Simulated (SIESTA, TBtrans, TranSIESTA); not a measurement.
# 7 atomic layers of Ge(001), Ge-terminated, between Pt(100) leads (relaxed at zero bias, lead layers held): electron transport, part 4 of 4

Which level of theory is enough for the transmission of 7 atomic layers of Ge(001), Ge-terminated, between Pt(100) leads (relaxed at zero bias, lead layers held)? The current runs along the third cell vector; the first and last atoms are layers of the leads.

SIESTA 5.4.2, TranSIESTA 5.4.2 and TBtrans 5.4.2; PBE, numerical atomic orbitals (DZP), PseudoDojo norm-conserving files converted to PSML; other levels are named step by step (the session's first sound run).

So far, transmission at the energy nearest the Fermi level, one spin: step 5 (T(E) at 0 V) 0.357; step 7 (case periodic cell) 0.357; step 9 (case basis SZP, periodic cell) 0.345; step 11 (LDA PseudoDojo norm-conserving, case functional LDA, periodic …) 0.365.

## (13) T(E) at 0 V (run 2)

This step: PBE, numerical atomic orbitals (DZP), PseudoDojo norm-conserving files converted to PSML; Hamiltonian of the periodic cell between leads' self-energies (TBtrans 5.4.2).

TBT.fdf

```
TS.Voltage 0 eV
TBT.HS DEV.TSHS
%block TBT.k
  28 0 0 0.0
  0 28 0 0.0
  0 0 1 0.0
%endblock TBT.k
%block TBT.Contour.line
  from -0.62 eV to 0.62 eV
  delta 0.04 eV
  method mid-rule
%endblock TBT.Contour.line
TBT.T.Bulk true
TBT.DOS.Gf true
TBT.T.Eig 0
TBT.Elecs.Eta 0.0001 eV
%include DEV.fdf
```

On the command line:

```
> OMP_NUM_THREADS=1 mpirun -n 4 tbtrans TBT.fdf > dense.tbt0.out
```

Log:

```text
[set-up: chosen lines alone; mixer, timer, moment and ruler lines and repeats of a warning are left out throughout]
                           *  WELCOME TO TBtrans  *
reinit: Reading from file TBT.fdf
reinit: System Label: DEV
tbt: Number of transport k-points = 394
tbt: Electronic temperature (reference)             =  300.0000 K
tbt: No applied bias
tbt:           >> Electrodes <<
tbt: >> Left
tbt:   Chemical shift                               =    0.000000 eV
tbt:   Electronic temperature                       =  300.000000 K
[...]
tbt:   Electronic temperature                       =  300.000000 K
tbt:   Electrode self-energy imaginary Eta          =  0.1000E-03 eV
ts:              >> TBtrans contour <<
 Left principal cell is perfect!
 Right principal cell is perfect!
Region (17): [A]-device
  [ 9 -- 25 ]
  [ 1 -- 8 ]
  [ 9 -- 14 ]
  [ 26 -- 33 ]
  [ 19 -- 25 ]
Region (4): [TRI] device region
tbt: [memory] sum of electrode and sparse: 13.895 MB
tbt: Estimated file size of DEV.TBT.nc: 29.046 MB
[...]
Currents (ensure entire Fermi function window):
Left -> Right, V [V] / I [A]:  0.00000     V /  0.00000     A
Left -> Right, V [V] / P [W]:  0.00000     V /  0.00000     W
```

The job ended after 23 min (4 MPI ranks of Arm Neoverse V1, shared host; peak memory 0.24 GiB).

One spin. The transmission by energy, zero at the Fermi level:

```
energy (eV)  transmission
     -0.600         0.460
     -0.520         0.487
     -0.440         0.494
     -0.400         0.502
     -0.320         0.487
     -0.240         0.444
     -0.160         0.419
     -0.120         0.401
     -0.040         0.361
      0.000         0.344
      0.040         0.335
      0.120         0.329
      0.160         0.315
      0.240         0.317
      0.320         0.309
      0.400         0.292
      0.440         0.254
      0.480         0.280
      0.520         0.269
      0.600         0.273
```

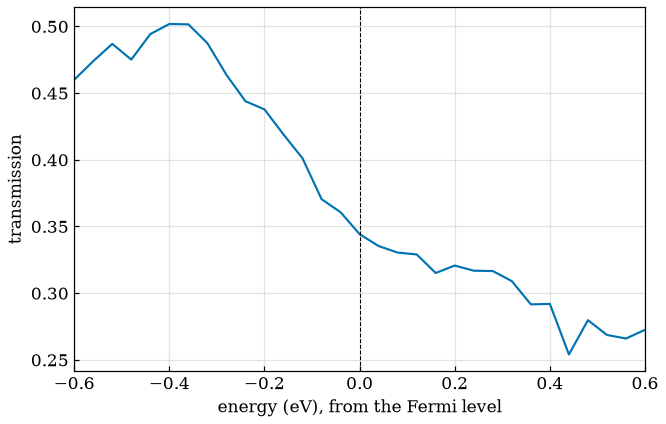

Transmission against energy.

The conductance is 0.348 G0, 2.3 % under that of the case PBE, DZP. Per area that is a resistance of 0.00585 Ω µm², or 5.36 fΩ m² once the contact resistance of the lead's 4.155 channels (thermal mean) is taken off.

## (14) The ladder of levels

This step: transmission of one junction over levels of basis, functional and code, with cost (SIESTA post-processed).

The levels are set side by side. They share one geometry, unless a row names other leads, so they differ by the settings that each row names.

Times from shared hosts. The runs:

```
                                 level  program  T at E_F, sum over listed spins  conductance (G0)  r.m.s. of T(E) from the first row  core-minutes, all zero-bias steps
                              PBE, DZP  TBtrans                           0.3569            0.3562                                  0                              93.91
                         periodic cell  TBtrans                           0.3571             0.356                           0.002426                              70.23
              basis SZP, periodic cell  TBtrans                           0.3454            0.3454                            0.01132                              28.45
         functional LDA, periodic cell  TBtrans                            0.365            0.3702                            0.01611                               73.9
periodic cell, transverse k mesh 28×28  TBtrans                           0.3442            0.3478                             0.0227                              138.2
```

1e-10 stands for smaller values and for energies where a level's lead has no channel. Transmission against energy, zero at the Fermi level:

```
energy (eV)  PBE, DZP  periodic cell  basis SZP, periodic cell  functional LDA, periodic cell  periodic cell, transverse k mesh …
     -0.600     0.420          0.425                     0.424                          0.428                               0.460
     -0.520     0.500          0.505                     0.509                          0.521                               0.487
     -0.440     0.456          0.460                     0.443                          0.478                               0.494
     -0.320     0.523          0.522                     0.508                          0.512                               0.487
     -0.280     0.504          0.501                     0.487                          0.514                               0.464
     -0.160     0.446          0.445                     0.436                          0.455                               0.419
      0.000     0.357          0.357                     0.345                          0.365                               0.344
      0.160     0.331          0.331                     0.318                          0.349                               0.315
      0.280     0.286          0.285                     0.273                          0.302                               0.317
      0.440     0.258          0.258                     0.249                          0.276                               0.254
      0.600     0.267          0.267                     0.249                          0.286                               0.273
```

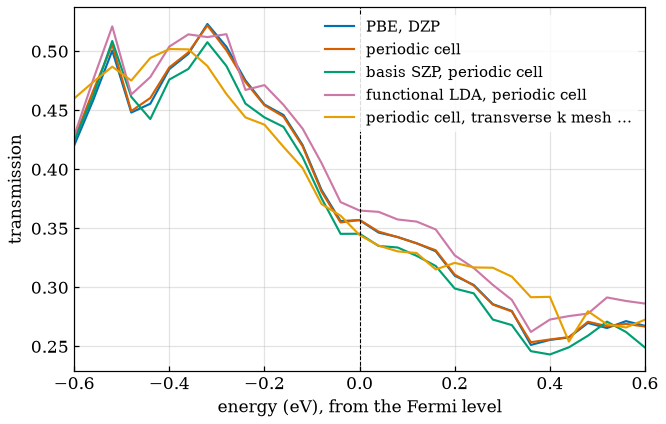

Transmission, plotted against energy.

## (15) Outcome

```json
{
  "conductance, PBE, DZP": "0.356 G₀",
  "conductance, periodic cell": "0.356 G₀",
  "conductance, basis SZP, periodic cell": "0.345 G₀",
  "conductance, functional LDA, periodic cell": "0.370 G₀",
  "conductance, periodic cell, transverse k mesh 28×28": "0.348 G₀",
  "largest force component left on a free atom in the relaxation shown, at its settings": "0.0659 eV/Å"
}
```

The conductance is 0.356 G0 by PBE, DZP and spans 0.345 (basis SZP, periodic cell) to 0.370 G0 (functional LDA, periodic cell) over the 5 levels of the ladder counted here; side tests aren't counted. So the choice hardly matters here. In the case PBE, DZP the junction passes 8.7 % of what the lead's channels allow. Among rungs that give a conductance the cost spans 28 to 138 core-minutes on shared hosts, where costs within about 30 % count as alike and the number of cycles enters too; among the ladder's rungs the cheapest within 10 % of the conductance by PBE, DZP is basis SZP, periodic cell, a match at the Fermi level that need not hold over the whole curve. T(E) is not on one transverse mesh throughout (14×14 and 28×28), so differences between cases hold the meshes' errors too. TranSIESTA warns that the electrodes have fewer than the 20 k-points along the current that it recommends. The first level has open boundaries; rungs on a periodic cell are best compared with each other, since against an open run the change of boundary enters too. The barrier is strained to the lead's lattice, with one termination and registry; semilocal functionals give it too small a gap. Spin-orbit coupling is left out. Of the session's 17 records, 4 are not shown: repeated electrode runs and relaxations, cycles of the same form as earlier ones, some side tests of settings, or summaries that rest on unsound runs.

[Logs are printed without paths, hosts, clocks, repeated set-up lines and the standing remarks that a program may print on its own settings, such as how far it seeks lower states.]

[Hosts, paths, dates, database ids (printed as entryN), source tags and the programs' standing remarks are cut or masked in the printed files.]

[The hand estimate by Mott's formula is printed only where it lies within 25 % of the full integral.]
